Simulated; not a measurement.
## Strength of the Ge–Ge bond: GeH(GeH3)Cl2 → GeHCl2 + GeH3

Species: GeH(GeH3)Cl2, singlet; GeHCl2 `[Cl][GeH][Cl]`, doublet; GeH3 `[GeH3]`, doublet. 

Shapes, held fixed at every level: PBE0-D4/def2-TZVP. Programs: an electronic-structure code. The zero-point and thermal change to 298 K, harmonic and unscaled (PBE0-D4/def2-TZVP), is -10.2 kJ/mol.

| level | kind | ΔH(298 K) (kJ/mol) | less CCSD(T)/def2-TZVPP | core time (sum over the molecules) |
| --- | --- | --- | --- | --- |
| r2SCAN-D4/def2-TZVPP | meta-GGA | +268.2 | -22.5 | 35 s |
| r2SCAN0-D4/def2-TZVPP | global hybrid | +270.4 | -20.3 | 46 s |
| wB97M-V/def2-TZVPP | range-separated hybrid | +280.1 | -10.6 | 81 s |
| wB97X-V/def2-TZVPP | range-separated hybrid | +294.7 | +4.0 | 56 s |
| B2PLYP/def2-TZVPP | double hybrid | +273.1 | -17.6 | 40 s |
| MP2/def2-SVP | perturbation theory | +279.1 | -11.6 | – |
| CCSD(T)/def2-SVP | coupled cluster or CI | +271.9 | -18.8 | 48 s |
| CCSD(T)/def2-TZVPP | coupled cluster or CI | +290.7 | 0.0 | 10 min |

The highest level, CCSD(T)/def2-TZVPP, gives ΔH(298 K) = +290.7 kJ/mol; the levels span +268.2 to +294.7. The column of differences is taken from that level and isn't an error. No measured value is set beside it here. Open shells run unrestricted unless RO is named. Relativity is left out for Ge unless named. Correlated rows may include outer-core shells of Ge, which these sets cover unevenly. Core time is wall time times threads, on shared x86 and Arm servers, and rough.

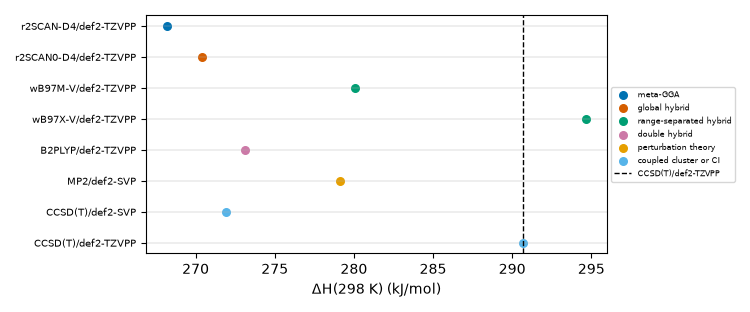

The values of the table, level by level.

Timing: 24 timed runs behind this (inputs of 4 to 8 atoms) took 0.75 s to 1.8 min of wall time each (median 6 s), on 2 to 4 threads of Intel Xeon Platinum 8488C (where recorded), plus one NVIDIA H100 GPU for one of the runs. Among them: r2SCAN-D4/def2-TZVPP single point (3 runs), 1.5 to 6 s each on 2 to 4 threads; PBE0-D4/def2-TZVP vibrational analysis (3 runs), 6.5 s to 1.8 min each on 2 to 4 threads. Each time covers all that its run computed. Some hosts and some GPUs were shared, and the program was a development build.
